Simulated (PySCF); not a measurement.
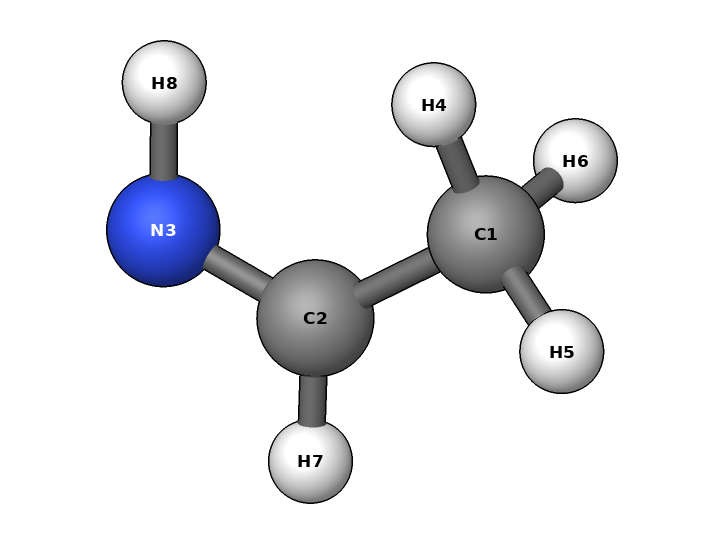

The questions are on isotropic NMR shieldings of the H atoms. Geometry: a frame of a GFN2-xTB molecular-dynamics simulation, not a minimum. Properties computed with GIAO PBE0/pcSseg-1 NMR shielding, non-relativistic, gas phase (PySCF 2.14.0).

Give the isotropic NMR shieldings of the H atoms atom by atom.

```json
{"atom": "H4", "σ (ppm)": "29.71"}
{"atom": "H5", "σ (ppm)": "27.83"}
{"atom": "H6", "σ (ppm)": "29.06"}
{"atom": "H7", "σ (ppm)": "23.96"}
{"atom": "H8", "σ (ppm)": "20.65"}
```

Run time: the PBE0/pcSseg-1 NMR shielding run behind this (8 atoms in its input) took 6.5 s of wall time on one thread of Intel Xeon at 2.5 GHz, with a peak memory of 0.36 GiB. The host was shared with other jobs, which can slow a run.
